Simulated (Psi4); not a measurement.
# Single-point calculation of C3H9B (charge +1)

The run: single-point calculation of C3H9B, charge +1, multiplicity 2. Method and program: MP2/6-311+G**, UHF (Psi4 1.11).

The geometry is that of the parent species in another charge or spin state. The geometry comes from this level: PBE0-D4/def2-TZVP.

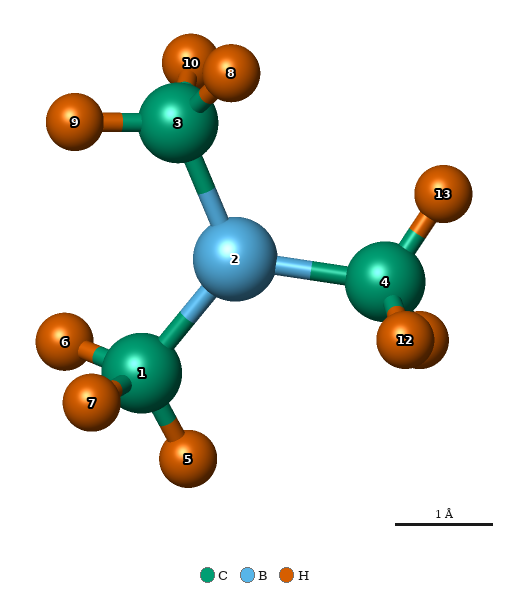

The structure (ball-and-stick view, seen at a tilt; atoms are numbered from 1 in the order of the input). Bond lengths as drawn: B–C 1.57 Å and C–H 1.09 to 1.10 Å.

Input file (job.dat)
```
memory 1600 mb

molecule m {
  1 2
  C     -1.61460090     2.27381296    -0.99446837
  B      0.01827365    -0.00343930    -0.02449085
  C      1.93874562     0.41199809     2.19380196
  C     -0.29852004    -2.69195266    -1.23075973
  H     -2.62520753     1.94751395    -2.76368666
  H     -0.49240594     4.00436745    -1.16815310
  H     -3.02960892     2.70170365     0.46491042
  H      2.05347089    -1.20245163     3.48023301
  H      1.65557016     2.14105970     3.28542115
  H      3.82206557     0.55168664     1.32256262
  H     -0.45058630    -2.62581224    -3.29203519
  H     -2.12350414    -3.44255188    -0.57646095
  H      1.14628897    -4.06593473    -0.69691210
  units au
  symmetry c1
}

set basis 6-311+G**
set reference uhf
set puream true
set scf_type df
set num_frozen_docc 4
set d_convergence 0.0001
set e_convergence 0.0001
set maxiter 100

result, w = energy('mp2', return_wfn=True)
```

Command:
```bash
psi4 job.dat job.out -n 1
```

Log
```
Psi4 1.11 release

   => Loading Basis Set <=

    Name: 6-311+G**
    Role: ORBITAL
    Keyword: BASIS

         ---------------------------------------------------------
                                   SCF
                              UHF Reference
                        1 Threads,   1525 MiB Core
         ---------------------------------------------------------

  ==> Geometry <==

    Molecular point group: c1
    Full point group: C1

    Geometry (in Bohr), charge = 1, multiplicity = 2:

       Center              X                  Y                   Z               Mass
    ------------   -----------------  -----------------  -----------------  -----------------
         C           -1.622882242540     2.275630153874    -0.983940065695    12.000000000000
         B            0.009992307460    -0.001622106126    -0.013962545695    11.009305360000
         C            1.930464277460     0.413815283874     2.204330264305    12.000000000000
         C           -0.306801382540    -2.690135466126    -1.220231425695    12.000000000000
         H           -2.633488872540     1.949331143874    -2.753158355695     1.007825032230
         H           -0.500687282540     4.006184643874    -1.157624795695     1.007825032230
         H           -3.037890262540     2.703520843874     0.475438724305     1.007825032230
         H            2.045189547460    -1.200634436126     3.490761314305     1.007825032230
         H            1.647288817460     2.142876893874     3.295949454305     1.007825032230
         H            3.813784227460     0.553503833874     1.333090924305     1.007825032230
         H           -0.458867642540    -2.623995046126    -3.281506885695     1.007825032230
         H           -2.131785482540    -3.440734686126    -0.565932645695     1.007825032230
         H            1.138007627460    -4.064117536126    -0.686383795695     1.007825032230

  Running in c1 symmetry.

  Rotational constants: A =      0.24573  B =      0.24371  C =      0.13104 [cm^-1]
  Rotational constants: A =   7366.75468  B =   7306.14286  C =   3928.39036 [MHz]
  Nuclear repulsion =  112.807452338660255

  Charge       = 1
  Multiplicity = 2
  Electrons    = 31
  Nalpha       = 16
  Nbeta        = 15

  ==> Algorithm <==

  SCF Algorithm Type is DF.
  DIIS enabled.
  MOM disabled.
  Fractional occupation disabled.
  Guess Type is SAD.
  Energy threshold   = 1.00e-04
  Density threshold  = 1.00e-04
  Integral threshold = 1.00e-12

  ==> Primary Basis <==

  Basis Set: 6-311+G**
    Blend: 6-311+G**
    Number of shells: 76
    Number of basis functions: 142
    Number of Cartesian functions: 146
    Spherical Harmonics?: true
    Max angular momentum: 2

   => Loading Basis Set <=

    Name: (6-311+G** AUX)
    Role: JKFIT
    Keyword: DF_BASIS_SCF

  ==> Integral Setup <==

  DFHelper Memory: AOs need 0.110 GiB; user supplied 1.118 GiB.
  SCF_SUBTYPE=INCORE selected. In-core MEM_DF algorithm will be used.
  Using in-core AOs.

  ==> MemDFJK: Density-Fitted J/K Matrices <==

    J tasked:                   Yes
    K tasked:                   Yes
    wK tasked:                   No
    Memory [MiB]:              1144
    Algorithm:                 Core
    Schwarz Cutoff:           1E-12
    Mask sparsity (%):       0.8034
    Fitting Condition:        1E-10

   => Auxiliary Basis Set <=

  Basis Set: (6-311+G** AUX)
    Blend: HEAVY-AUG-CC-PVTZ-JKFIT
    Number of shells: 210
    Number of basis functions: 686
    Number of Cartesian functions: 839
    Spherical Harmonics?: true
    Max angular momentum: 4

  Minimum eigenvalue in the overlap matrix is 4.8351100054E-04.
  Reciprocal condition number of the overlap matrix is 4.7582734875E-05.
    Using symmetric orthogonalization.

  ==> Pre-Iterations <==

  SCF Guess: Superposition of Atomic Densities via on-the-fly atomic UHF (no occupation information).

   -------------------------
    Irrep   Nso     Nmo
   -------------------------
     A        142     142
   -------------------------
    Total     142     142
   -------------------------

  ==> Iterations <==

                           Total Energy        Delta E     RMS |[F,P]|

   @DF-UHF iter SAD:  -142.61428315506708   -1.42614e+02   0.00000e+00
   @DF-UHF iter   1:  -143.03611929632055   -4.21836e-01   3.41988e-03 ADIIS/DIIS
   @DF-UHF iter   2:  -143.17770111838962   -1.41582e-01   1.25085e-03 ADIIS/DIIS
   @DF-UHF iter   3:  -143.19777734342199   -2.00762e-02   3.57400e-04 ADIIS/DIIS
   @DF-UHF iter   4:  -143.20217444322176   -4.39710e-03   1.17906e-04 ADIIS/DIIS
   @DF-UHF iter   5:  -143.20292409164676   -7.49648e-04   6.86657e-05 DIIS
   @DF-UHF iter   6:  -143.20320032843944   -2.76237e-04   3.29870e-05 DIIS
   @DF-UHF iter   7:  -143.20329708065356   -9.67522e-05   1.93970e-05 DIIS
  Energy and wave function converged.

  ==> Post-Iterations <==

   @Spin Contamination Metric:   1.850589488E-02
   @S^2 Expected:                7.500000000E-01
   @S^2 Observed:                7.685058949E-01
   @S   Expected:                5.000000000E-01
   @S   Observed:                5.000000000E-01

    Orbital Energies [Eh]
    ---------------------

    Alpha Occupied:

       1A    -11.500086     2A    -11.436658     3A    -11.392093
       4A     -7.882304     5A     -1.267116     6A     -1.185547
       7A     -1.135487     8A     -0.893673     9A     -0.833951
      10A     -0.820735    11A     -0.804057    12A     -0.764264
      13A     -0.751392    14A     -0.727307    15A     -0.714597
      16A     -0.678633

    Alpha Virtual:

      17A     -0.100329    18A     -0.092328    19A     -0.063081
      20A     -0.059733    21A     -0.056977    22A     -0.021728
      23A     -0.014936    24A     -0.011166    25A     -0.009137
      26A     -0.004019    27A      0.028814    28A      0.031219
      29A      0.037626    30A      0.042028    31A      0.054007
      32A      0.066996    33A      0.070333    34A      0.078000
      35A      0.088029    36A      0.113832    37A      0.124734
      38A      0.131907    39A      0.180285    40A      0.212670
      41A      0.228043    42A      0.229623    43A      0.243661
      44A      0.271388    45A      0.287712    46A      0.317887
      47A      0.337707    48A      0.343524    49A      0.371843
      50A      0.390959    51A      0.415168    52A      0.425192
      53A      0.452170    54A      0.473663    55A      0.488286
      56A      0.545087    57A      0.565391    58A      0.584670
      59A      0.596833    60A      0.614530    61A      0.628730
      62A      0.665383    63A      0.672366    64A      0.682398
      65A      0.692877    66A      0.735233    67A      0.758765
      68A      0.797284    69A      0.822562    70A      0.882948
      71A      0.939175    72A      0.978415    73A      1.110966
      74A      1.127903    75A      1.165248    76A      1.212566
      77A      1.246497    78A      1.355126    79A      1.371499
      80A      1.463731    81A      1.475457    82A      1.495143
      83A      1.533885    84A      1.557906    85A      1.604816
      86A      1.640819    87A      1.657709    88A      1.666107
      89A      1.680063    90A      1.704510    91A      1.730442
      92A      1.763085    93A      1.794109    94A      1.813436
      95A      1.831830    96A      1.862586    97A      1.904102
      98A      2.015253    99A      2.024102   100A      2.047375
     101A      2.142190   102A      2.178243   103A      2.201164
     104A      2.262602   105A      2.313116   106A      2.328396
     107A      2.377236   108A      2.406391   109A      2.432680
     110A      2.443113   111A      2.471126   112A      2.531293
     113A      2.571570   114A      2.591709   115A      2.606238
     116A      2.613729   117A      2.620347   118A      2.663985
     119A      2.680899   120A      2.699488   121A      2.717773
     122A      2.735364   123A      2.766418   124A      2.781426
     125A      2.877706   126A      2.913397   127A      2.967092
     128A      3.065782   129A      3.117780   130A      3.645206
     131A      3.809310   132A      3.858752   133A      3.931865
     134A      3.970327   135A      4.004006   136A      4.029075
     137A      4.101050   138A      4.156615   139A     15.220041
     140A     24.845482   141A     24.931733   142A     24.983580

    Beta Occupied:

       1A    -11.486098     2A    -11.429726     3A    -11.391733
       4A     -7.878900     5A     -1.203401     6A     -1.135608
       7A     -1.125644     8A     -0.820153     9A     -0.808226
      10A     -0.793453    11A     -0.770895    12A     -0.754954
      13A     -0.723367    14A     -0.717705    15A     -0.655624

    Beta Virtual:

      16A     -0.319080    17A     -0.095714    18A     -0.090770
      19A     -0.060002    20A     -0.059117    21A     -0.055837
      22A     -0.019768    23A     -0.013043    24A     -0.010202
      25A     -0.008195    26A     -0.003239    27A      0.029807
      28A      0.035450    29A      0.039139    30A      0.042652
      31A      0.054503    32A      0.070177    33A      0.071802
      34A      0.081231    35A      0.094077    36A      0.116967
      37A      0.133293    38A      0.144116    39A      0.181861
      40A      0.222992    41A      0.232534    42A      0.239457
      43A      0.247316    44A      0.287000    45A      0.299527
      46A      0.339621    47A      0.345627    48A      0.354373
      49A      0.376291    50A      0.393080    51A      0.420567
      52A      0.431418    53A      0.454565    54A      0.475887
      55A      0.494160    56A      0.570029    57A      0.584146
      58A      0.603026    59A      0.613399    60A      0.622392
      61A      0.640795    62A      0.671068    63A      0.688928
      64A      0.689947    65A      0.711872    66A      0.746653
      67A      0.765360    68A      0.817217    69A      0.826652
      70A      0.891394    71A      0.954485    72A      0.984859
      73A      1.131288    74A      1.151627    75A      1.175009
      76A      1.224594    77A      1.257749    78A      1.362963
      79A      1.378215    80A      1.472562    81A      1.485433
      82A      1.498299    83A      1.537484    84A      1.561218
      85A      1.613665    86A      1.645987    87A      1.661022
      88A      1.669447    89A      1.684820    90A      1.710212
      91A      1.742312    92A      1.783603    93A      1.805629
      94A      1.825105    95A      1.840340    96A      1.870330
      97A      1.908889    98A      2.021864    99A      2.028362
     100A      2.053519   101A      2.159916   102A      2.187545
     103A      2.204600   104A      2.273502   105A      2.325718
     106A      2.336595   107A      2.379923   108A      2.426319
     109A      2.438963   110A      2.452626   111A      2.478102
     112A      2.541649   113A      2.580473   114A      2.595704
     115A      2.609297   116A      2.617374   117A      2.623792
     118A      2.668570   119A      2.684064   120A      2.702660
     121A      2.721610   122A      2.737604   123A      2.768365
     124A      2.784430   125A      2.887395   126A      2.919616
     127A      2.970553   128A      3.071125   129A      3.119846
     130A      3.668233   131A      3.826016   132A      3.864611
     133A      3.942707   134A      3.973553   135A      4.009087
     136A      4.031953   137A      4.111860   138A      4.160574
     139A     15.221402   140A     24.853454   141A     24.937177
     142A     24.984538

    Final Occupation by Irrep:
              A
    DOCC [    15 ]
    SOCC [     1 ]
    NA   [    16 ]
    NB   [    15 ]

  @DF-UHF Final Energy:  -143.20329708065356

   => Energetics <=

    Nuclear Repulsion Energy =            112.8074523386602550
    One-Electron Energy =                -407.5370390640807727
    Two-Electron Energy =                 151.5262896447669618
    Total Energy =                       -143.2032970806535559

  UHF NO Occupations:
  HONO-2 :   14  A 1.9989785
  HONO-1 :   15  A 1.9932654
  HONO-0 :   16  A 1.0000000
  LUNO+0 :   17  A 0.0067346
  LUNO+1 :   18  A 0.0010215
  LUNO+2 :   19  A 0.0004843
  LUNO+3 :   20  A 0.0003493

Computation Completed

Properties will be evaluated at   0.000000,   0.000000,   0.000000 [a0]

Properties computed using the SCF density matrix

 Multipole Moments:

 ------------------------------------------------------------------------------------
     Multipole            Electronic (a.u.)      Nuclear  (a.u.)        Total (a.u.)
 ------------------------------------------------------------------------------------

 L = 1.  Multiply by 2.5417464519 to convert [e a0] to [Debye]
 Dipole X            :          0.1415443           -0.0638039            0.0777404
 Dipole Y            :         -0.7446906            0.0136850           -0.7310057
 Dipole Z            :         -0.2000166            0.0817738           -0.1182428
 Magnitude           :                                                    0.7445765

 ------------------------------------------------------------------------------------

	total time  =          2 seconds =       0.03 minutes

  //>>>>>>>>>>>>>>>>>>>>>>>>>>>>>>>>>>>//
  //               DFMP2               //
  //<<<<<<<<<<<<<<<<<<<<<<<<<<<<<<<<<<<//

   => Loading Basis Set <=

    Name: (6-311+G** AUX)
    Role: RIFIT
    Keyword: DF_BASIS_MP2

	 --------------------------------------------------------
	                          DF-MP2
	      2nd-Order Density-Fitted Moller-Plesset Theory
	              UMP2 Wavefunction,   1 Threads

	 --------------------------------------------------------

	 --------------------------------------------------------
	                 NBF =   142, NAUX =   694
	 --------------------------------------------------------
	   CLASS    FOCC     OCC    AOCC    AVIR     VIR    FVIR
	   ALPHA       4      16      12     126     126       0
	    BETA       4      15      11     127     127       0
	 --------------------------------------------------------

	-----------------------------------------------------------
	 ==================> DF-MP2 Energies <====================
	-----------------------------------------------------------
	 Reference Energy          =    -143.2032970806535559 [Eh]
	 Singles Energy            =      -0.0000000000000000 [Eh]
	 Same-Spin Energy          =      -0.1154310308817157 [Eh]
	 Opposite-Spin Energy      =      -0.4143715196183639 [Eh]
	 Correlation Energy        =      -0.5298025505000796 [Eh]
	 Total Energy              =    -143.7330996311536353 [Eh]
	-----------------------------------------------------------
	 ================> DF-SCS-MP2 Energies <==================
	-----------------------------------------------------------
	 SCS Same-Spin Scale       =       0.3333333333333333 [-]
	 SCS Opposite-Spin Scale   =       1.2000000000000000 [-]
	 SCS Same-Spin Energy      =      -0.0384770102939052 [Eh]
	 SCS Opposite-Spin Energy  =      -0.4972458235420366 [Eh]
	 SCS Correlation Energy    =      -0.5357228338359419 [Eh]
	 SCS Total Energy          =    -143.7390199144894893 [Eh]
	-----------------------------------------------------------

	total time  =          1 seconds =       0.02 minutes

    Psi4 run time: 0:00:02.95
```

Key numbers

| quantity | value |
| --- | --- |
| outcome | converged |
| total energy | −143.733100 hartree |
| SCF energy | −143.203297 hartree |
| MP2 energy | −143.733100 hartree |
| correlation energy | −0.529803 hartree |
| basis functions | 142 |
| ⟨S²⟩ | 0.769 |
| hardware | 1 thread of Intel Xeon (Granite Rapids), 12 GiB of memory available, shared host |
| wall time | 3.9 s |
| peak memory | 0.32 GiB |
